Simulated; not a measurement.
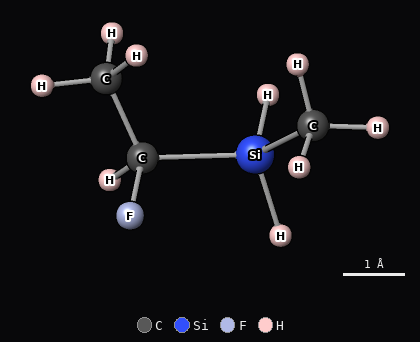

**Figure 1.** The input geometry (ball-and-stick view, seen at a tilt). Bond lengths as drawn: C–C 1.51 Å, C–F 1.41 Å, C–H 1.09 to 1.10 Å, C–Si 1.87 to 1.90 Å and H–Si 1.49 Å.

# C₃H₉FSi: single-point calculation

System: C₃H₉FSi, multiplicity 2.
Method: UKS r2SCAN50-d4/x2c-TZVPPall.

The geometry comes from this level: PBE0-D4/def2-TZVP.

Input file
```yaml
crystal:
  periodic: [false, false, false]
  atoms:
    - {symbol: C, position_ang: [-1.558002, 0.815941, 0.850908]}
    - {symbol: Si, position_ang: [-0.302227, 1.039399, -0.512630]}
    - {symbol: C, position_ang: [1.180685, -0.125912, -0.252301]}
    - {symbol: C, position_ang: [0.840329, -1.596628, -0.258918]}
    - {symbol: F, position_ang: [1.757675, 0.197326, 0.988384]}
    - {symbol: H, position_ang: [-1.088820, 0.976726, 1.824130]}
    - {symbol: H, position_ang: [-2.377193, 1.530531, 0.744893]}
    - {symbol: H, position_ang: [-1.984488, -0.189487, 0.838014]}
    - {symbol: H, position_ang: [-0.893576, 0.724380, -1.845022]}
    - {symbol: H, position_ang: [0.202103, 2.438644, -0.541545]}
    - {symbol: H, position_ang: [1.947076, 0.078891, -1.009918]}
    - {symbol: H, position_ang: [1.730653, -2.199577, -0.063730]}
    - {symbol: H, position_ang: [0.092941, -1.835344, 0.501193]}
    - {symbol: H, position_ang: [0.439943, -1.883989, -1.234660]}
basis:
  gaussian: {orbitals: x2c-TZVPPall}
magnetization: {spin_polarized: true, initial_magnetization: 1}
hamiltonian: {xc: {name: r2SCAN50}, dispersion: d4}
```

Run on 4 threads of Arm Neoverse V2, 23 GiB of memory available, shared host.

Launched with:
```bash
dft run in.yaml --threads 4 --pin off --events-out ev --progress --plain --max-ram 10444MiB
```

What the program printed
```
Error: a molecule whose nuclei and cores have a total charge of 50 cannot have a net charge of 0 together with 1 unpaired electrons
```

What the run reported

| quantity | value |
| --- | --- |
| outcome | refused by the program |

What went wrong

The input was spoiled on purpose: the charge and multiplicity don't fit the number of electrons. The program refused the input: “a molecule whose nuclei and cores have a total charge of 50 cannot have a net charge of 0 together with 1 unpaired electrons”

Cost: the run behind this (14 atoms in its input) lasted 0.05 s of wall time on 4 threads of Arm Neoverse V2. The machine was shared, and the program was a development build.
